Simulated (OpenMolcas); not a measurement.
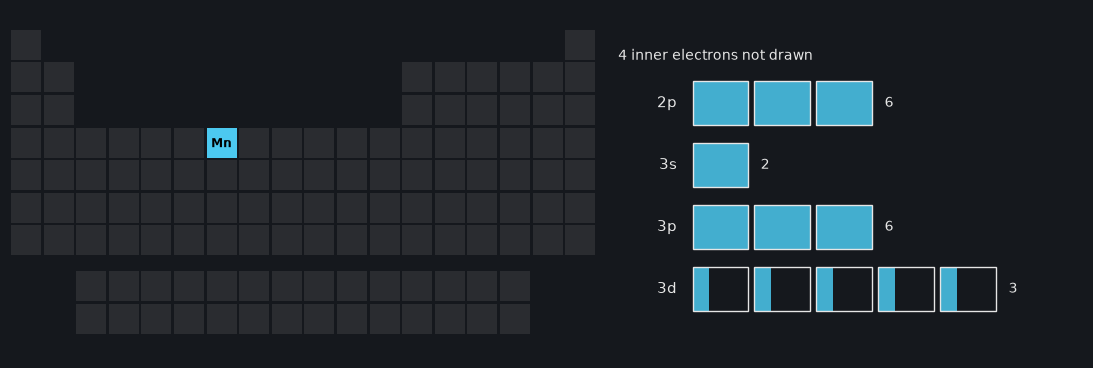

**Figure 1.** Left, the place of manganese in the periodic table; right, the outer shells of the leading configuration of the lowest level: a box for each of the 2l + 1 orbitals, shaded by the share of the shell that is filled, with the electron count at the right.

## Multiconfigurational calculation: Mn⁴⁺ complex (part 1 of 2)

- system: Mn⁴⁺ with 6 ligands (F; tetragonal octahedron, 1.91 Å), neutralised by 6 outer point charges of +0.33 e, whose field is part of the energies.
- method: state-averaged CASSCF, active space 3 electrons in the shell 3d, basis ANO-RCC-VTZP on the metal and ANO-RCC-VDZP on the ligands, DKH2 scalar Hamiltonian, spin-orbit coupling by RASSI with atomic mean-field integrals (OpenMolcas)

The input:
```
&GATEWAY
Coord
7

Mn 0.0 0.0 0.0
F 1.910000 0.000000 0.000000
F 0.000000 1.910000 0.000000
F -1.910000 0.000000 0.000000
F 0.000000 -1.910000 0.000000
F 0.000000 0.000000 1.776300
F 0.000000 0.000000 -1.776300
Basis=Mn.ANO-RCC-VTZP,F.ANO-RCC-VDZP
Group=XYZ
NoMove
AngMom=0.0 0.0 0.0
AMFI
RICD
XField
3 Angstrom 0
5.110000 0.000000 0.000000 0.333333
0.000000 5.110000 0.000000 0.333333
0.000000 0.000000 4.976300 0.333333
&SEWARD
&RASSCF
FileOrb=start.orb
Symmetry=1
Spin=4
nActEl=3 0 0
Inactive=18 21
Ras2=5 0
CIRoot=10 10 1
SDav=10
CIMx=300
Iter=150 100
PrWF=0.3
OrbListing=Nothing
MaxOrb=0
LevShft=1.0
>>> COPY $Project.JobIph JOB001
&RASSCF
FileOrb=start.orb
Symmetry=1
Spin=2
nActEl=3 0 0
Inactive=18 21
Ras2=5 0
CIRoot=40 40 1
SDav=40
CIMx=300
Iter=150 100
PrWF=0.3
OrbListing=Nothing
MaxOrb=0
LevShft=1.0
>>> COPY $Project.JobIph JOB002
&RASSI
NrOfJobIphs=2 10 40
1 2 3 4 5 6 7 8 9 10
1 2 3 4 5 6 7 8 9 10 11 12 13 14 15 16 17 18 19 20 21 22 23 24 25 26 27
28 29 30 31 32 33 34 35 36 37 38 39 40
IphNames
JOB001
JOB002
EJob
SpinOrbit
DIPRint=1.0
SOCoupling=1000.0
Subsets=2
Property=9
'ANGMOM' 1 'ANGMOM' 2 'ANGMOM' 3 'MLTPL  1' 1 'MLTPL  1' 2 'MLTPL  1' 3
'AMFI' 1 'AMFI' 2 'AMFI' 3
SOProperty=3
'ANGMOM' 1 'ANGMOM' 2 'ANGMOM' 3
```

The file start.orb holds starting orbitals from an earlier step. A driver script formed the levels outside the program, from RASSI's spin-orbit matrix and the active-space energies, averaged over the components of each term or state.

Run as:
```bash
OMP_NUM_THREADS=1 MOLCAS_MEM=2457 MOLCAS_PROJECT=a pymolcas a.inp > a.log  # once for each step of the input, in one work folder
```

Output (extracts):
```
--- SEWARD ---
Basis set label: MN.ANO-RCC...6S5P3D2F1G.

      Electronic valence basis set:
      ------------------
      Associated Effective Charge  25.000000 au
      Associated Actual Charge     25.000000 au
      Nuclear Model: Point charge

      Shell  nPrim  nBasis  Cartesian Spherical Contaminant
         s      21       6        X
         p      15       5        X
         d      10       3                 X
         f       6       2                 X
         g       4       1                 X
                  Relativistic Douglas-Kroll-Hess integrals:
                    - DKH order of Hamiltonian: 2
                    - DKH order of Properties : 0
                  Atomic mean-field integrals
--- RASSCF ---
Wave function specifications:
      -----------------------------

      Number of closed shell electrons          78
      Number of electrons in active shells       3
      Max number of holes in RAS1 space          0
      Max nr of electrons in RAS3 space          0
      Number of inactive orbitals               39
      Number of active orbitals                  5
      Number of secondary orbitals              99
      Spin quantum number                      1.5
      State symmetry                             1
Orbital specifications:
      -----------------------

      Symmetry species                           1   2
                                                ag  au
      Frozen orbitals                            0   0
      Inactive orbitals                         18  21
      Active orbitals                            5   0
      RAS1 orbitals                              0   0
      RAS2 orbitals                              5   0
      RAS3 orbitals                              0   0
      Secondary orbitals                        49  50
      Deleted orbitals                           0   0
      Number of basis functions                 72  71
      Number of CSFs                            10
      Number of root(s) required                10
      Iter CI   SX   CI       RASSCF       Energy    max ROT     max BLB   max BLB  Level Ln srch  Step   QN
          iter iter root      energy       change     param      element    value   shift minimum  type update
 Nr of preliminary CI iterations:   1
      Total energies have been shifted. Add                -1000.00 au
        1   1   12    0  -753.60623831    0.00E+00  -1.11E-01*   6  34 2 -5.21E-01*  1.51   0.00    SX    NO
        2   1   13    0  -754.73074770   -1.12E+00* -1.04E-01*  18  21 1  2.00E-01*  1.07   0.00    SX    NO
        3   1   13    0  -754.99187900   -2.61E-01* -6.82E-02   18  21 1  1.18E-01*  0.81   0.00    SX    NO
        4   1   13    0  -755.05548002   -6.36E-02*  3.37E-02   18  21 1  5.67E-02*  0.70   0.00    SX    NO
        5   1   13    0  -755.07209147   -1.66E-02*  2.80E-02   18  21 1  2.95E-02*  0.67   1.95    LS   YES
        6   1   12    0  -755.07731415   -5.22E-03*  7.85E-03   21  66 2 -9.61E-03*  0.64   1.14    QN   YES
        7   1   12    0  -755.07847902   -1.16E-03*  6.01E-03    4  32 2 -5.93E-03*  0.64   1.46    QN   YES
        8   1   11    0  -755.07874925   -2.70E-04*  1.52E-03    5  43 2 -2.48E-03*  0.64   1.10    QN   YES
        9   1   10    0  -755.07878444   -3.52E-05*  1.32E-03   12  23 1 -1.13E-03*  0.64   1.30    QN   YES
       10   1    9    0  -755.07879735   -1.29E-05* -6.02E-04    9  32 2 -4.14E-04*  0.64   1.38    QN   YES
       11   1    9    0  -755.07880030   -2.95E-06* -2.08E-04   18  24 1  2.18E-04*  0.64   1.30    QN   YES
       12   1    8    0  -755.07880083   -5.26E-07*  5.61E-05   18  24 1  9.50E-05   0.64   1.33    QN   YES
       13   1    7    0  -755.07880092   -8.69E-08* -1.72E-05   21  24 2  2.92E-05   0.64   1.23    QN   YES
       14   1    7    0  -755.07880093   -1.02E-08* -7.85E-06   18  30 1  1.04E-05   0.64   1.31    QN   YES
       15   1    5    0  -755.07880093   -1.68E-09  -3.91E-06   18  30 1  6.25E-06   0.64   1.28    QN   YES
      Convergence after 15 iterations
       16   1    5    0  -755.07880093   -2.70E-10  -3.91E-06   18  30 1  2.47E-06   0.64   1.28    QN   YES
      Natural orbitals and occupation numbers for root  1
      sym 1:   1.000000   1.000000  -0.000000   1.000000  -0.000000
      Natural orbitals and occupation numbers for root  2
      sym 1:   0.000000   1.000000   0.000000   1.000000   1.000000
      Natural orbitals and occupation numbers for root  3
      sym 1:   0.992947   0.992947   1.000000   0.007053   0.007053
::    RASSCF root number  1 Total energy:  -1755.20279084
::    RASSCF root number  2 Total energy:  -1755.12754442
::    RASSCF root number  3 Total energy:  -1755.11793414
::    RASSCF root number  4 Total energy:  -1755.11793414
::    RASSCF root number  5 Total energy:  -1755.07928351
::    RASSCF root number  6 Total energy:  -1755.07928351
::    RASSCF root number  7 Total energy:  -1755.06195120
::    RASSCF root number  8 Total energy:  -1755.00085646
::    RASSCF root number  9 Total energy:  -1755.00085646
::    RASSCF root number 10 Total energy:  -1754.99957460
--- RASSCF ---
Wave function specifications:
      -----------------------------

      Number of closed shell electrons          78
      Number of electrons in active shells       3
      Max number of holes in RAS1 space          0
      Max nr of electrons in RAS3 space          0
      Number of inactive orbitals               39
      Number of active orbitals                  5
      Number of secondary orbitals              99
      Spin quantum number                      0.5
      State symmetry                             1
Orbital specifications:
      -----------------------

      Symmetry species                           1   2
                                                ag  au
      Frozen orbitals                            0   0
      Inactive orbitals                         18  21
      Active orbitals                            5   0
      RAS1 orbitals                              0   0
      RAS2 orbitals                              5   0
      RAS3 orbitals                              0   0
      Secondary orbitals                        49  50
      Deleted orbitals                           0   0
      Number of basis functions                 72  71
      Number of CSFs                            40
      Number of root(s) required                40
      Iter CI   SX   CI       RASSCF       Energy    max ROT     max BLB   max BLB  Level Ln srch  Step   QN
          iter iter root      energy       change     param      element    value   shift minimum  type update
 Nr of preliminary CI iterations:   1
      Total energies have been shifted. Add                -1000.00 au
        1   1   11    0  -754.96918451    0.00E+00  -1.11E-02   22  28 1 -1.38E-02*  0.67   0.00    SX    NO
        2   1   12    0  -754.97063143   -1.45E-03*  4.19E-03   11  23 1 -6.76E-03*  0.67   0.00    SX    NO
        3   1   11    0  -754.97096282   -3.31E-04*  2.16E-03   11  23 1 -3.01E-03*  0.67   0.00    SX    NO
        4   1   10    0  -754.97105488   -9.21E-05*  1.32E-03   11  23 1 -2.12E-03*  0.67   0.00    SX    NO
        5   1   10    0  -754.97108287   -2.80E-05*  1.55E-03   11  23 1 -9.83E-04*  0.67   2.18    LS   YES
        6   1    9    0  -754.97109455   -1.17E-05* -2.51E-04    8  32 2  1.29E-03*  0.67   1.01    QN   YES
        7   1    9    0  -754.97109606   -1.51E-06* -1.56E-04    7  34 2 -4.40E-04*  0.67   0.77    QN   YES
        8   1    8    0  -754.97109647   -4.17E-07*  9.11E-05   12  24 1 -1.20E-04*  0.67   1.36    QN   YES
        9   1    7    0  -754.97109656   -9.16E-08* -7.14E-05   10  21 1 -7.74E-05   0.67   1.33    QN   YES
       10   1    6    0  -754.97109658   -1.90E-08* -4.36E-05   10  21 1 -3.68E-05   0.67   1.41    QN   YES
       11   1    5    0  -754.97109659   -5.23E-09  -1.60E-05   12  24 1  1.33E-05   0.67   1.37    QN   YES
      Convergence after 11 iterations
       12   1    5    0  -754.97109659   -1.13E-09  -1.60E-05   12  24 1  8.38E-06   0.67   1.37    QN   YES
      Natural orbitals and occupation numbers for root  1
      sym 1:   1.017619   0.042940   0.007378   0.966032   0.966032
      Natural orbitals and occupation numbers for root  2
      sym 1:   0.965034   0.012972   0.028691   0.996651   0.996651
      Natural orbitals and occupation numbers for root  3
      sym 1:   0.964359   0.035256   0.012963   0.993711   0.993711
::    RASSCF root number  1 Total energy:  -1755.10555950
::    RASSCF root number  2 Total energy:  -1755.10487615
::    RASSCF root number  3 Total energy:  -1755.10082732
::    RASSCF root number  4 Total energy:  -1755.10052745
::    RASSCF root number  5 Total energy:  -1755.10052745
::    RASSCF root number  6 Total energy:  -1755.06264606
::    RASSCF root number  7 Total energy:  -1755.06264606
::    RASSCF root number  8 Total energy:  -1755.06251298
::    RASSCF root number  9 Total energy:  -1755.04125412
::    RASSCF root number 10 Total energy:  -1755.03658715
::    RASSCF root number 11 Total energy:  -1755.03606205
::    RASSCF root number 12 Total energy:  -1755.03606205
::    RASSCF root number 13 Total energy:  -1755.02846962
::    RASSCF root number 14 Total energy:  -1755.01490385
::    RASSCF root number 15 Total energy:  -1755.01490385
::    RASSCF root number 16 Total energy:  -1755.01207677
::    RASSCF root number 17 Total energy:  -1755.01117091
::    RASSCF root number 18 Total energy:  -1755.00216958
::    RASSCF root number 19 Total energy:  -1755.00216958
::    RASSCF root number 20 Total energy:  -1754.98237969
::    RASSCF root number 21 Total energy:  -1754.96652979
::    RASSCF root number 22 Total energy:  -1754.96652979
::    RASSCF root number 23 Total energy:  -1754.95028908
::    RASSCF root number 24 Total energy:  -1754.94175797
::    RASSCF root number 25 Total energy:  -1754.94113802
::    RASSCF root number 26 Total energy:  -1754.94113802
::    RASSCF root number 27 Total energy:  -1754.94011034
::    RASSCF root number 28 Total energy:  -1754.93562478
::    RASSCF root number 29 Total energy:  -1754.93562478
::    RASSCF root number 30 Total energy:  -1754.92031803
```

(Continued in part 2.) Outcome of the run: converged.

The OpenMolcas run behind this (7 atoms in its input) took 37 s (wall time) on one thread of Intel Xeon Platinum 8375C (Ice Lake). The host was shared with other jobs, which can slow a run.
